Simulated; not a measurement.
# Counting the atoms in a cell of HfN

HfN, cubic, space group Fm3̄m (No. 225); a = 4.468 Å. Cell and atoms were relaxed with LDA.

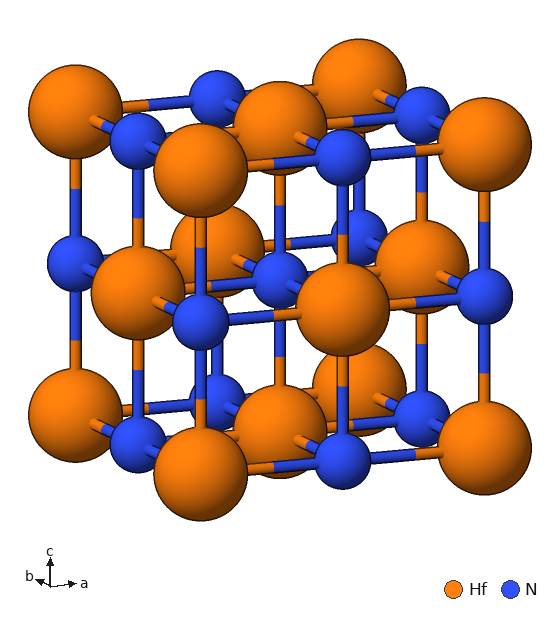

The picture shows more atoms than one cell owns: a corner is shared by eight cells, an edge by four and a face by two. That gives:

```
element        place  drawn  share of each  atoms
     Hf  at a corner      8            1/8      1
     Hf    on a face      6            1/2      3
      N   on an edge     12            1/4      3
      N       inside      1              1      1
```

So the cell holds 4 Hf and 4 N, which is four formula units of HfN.

Its volume is 89.21 Å³ and the atoms in it weigh 769.99 u, so the density is 769.99 × 1.6605 / 89.21 = 14.33 g/cm³.

The run (cell relaxation, LDA, HfN, 8 atoms, k-mesh 10×10×10, cutoff 420 eV) took 57 s on 4 threads of Arm Neoverse V1, shared host.
